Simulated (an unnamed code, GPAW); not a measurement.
# Polarising O/Pb(111) with a field along the normal

The dipole of the cell at several fields, atoms fixed. What does the strongest field give, and what length does the slope stand for?

How it was computed: GPAW 26.7.0, plane waves (500 eV), PAW setups, PBE, 5×5 mesh, a dipole layer in the vacuum; geometry relaxed without an applied field with the unnamed code. The cell's area is 42.44 Å², and e/ε0 = 180.95 V Å.

The runs, one held back:

```tsv
field (V/Å)	dipole (e Å)
−0.2	−0.6440
−0.1	−0.3579
−0.05	−0.2149
0.05	0.0713
0.1	0.2144
0.2	0.5011
0.3	?
```

**Question.** What is the dipole at 0.3 V/Å?

**Working.** A line through the 6 points has the slope α = 2.862 e Å per V/Å and the intercept p₀ = −0.0717 e Å (r.m.s. residual 1.7e−04). At 0.3 V/Å it gives p = −0.0717 + 2.862 × 0.3 = 0.7871 e Å; the run gives 0.7882 e Å, so the response stays linear to 0.1 % of the induced part. Dividing by ε0 and the area: α/(ε0 A) = 2.862 × 180.95 / 42.44 = 12.20 Å, against 9.74 Å between the outer nuclei.

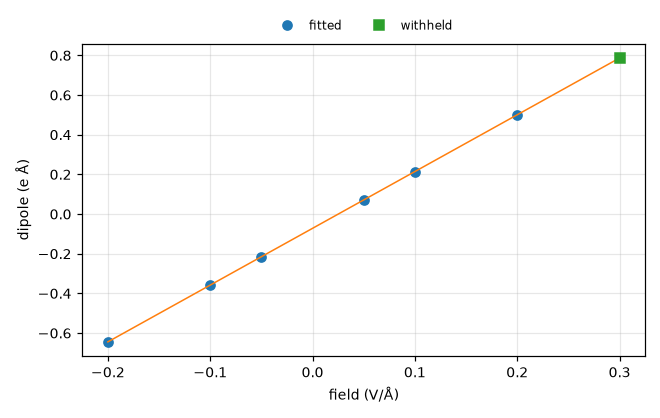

The line and the withheld run.

Caveats: This is the electronic response alone; ions that move would add to it in polar layers. No run was spin-polarised, so magnetic states weren't tested. Spin-orbit coupling is left out, which matters for the heavier atoms here.

Measured cost of this study's runs, whether or not they are used above (PBE, Pb16O, 17 atoms), on shared hosts:

| program | run | k-mesh | cutoff | hardware | runs | wall time |
| --- | --- | --- | --- | --- | --- | --- |
| unnamed code | relaxation of atoms | 5×5×1 | 420 eV | 4 threads of Arm Neoverse N1 | 1 | 4 min |

[Logs are printed without paths, hosts, clocks, repeated set-up lines and the standing remarks that a program may print on its own settings, such as how far it seeks lower states.]
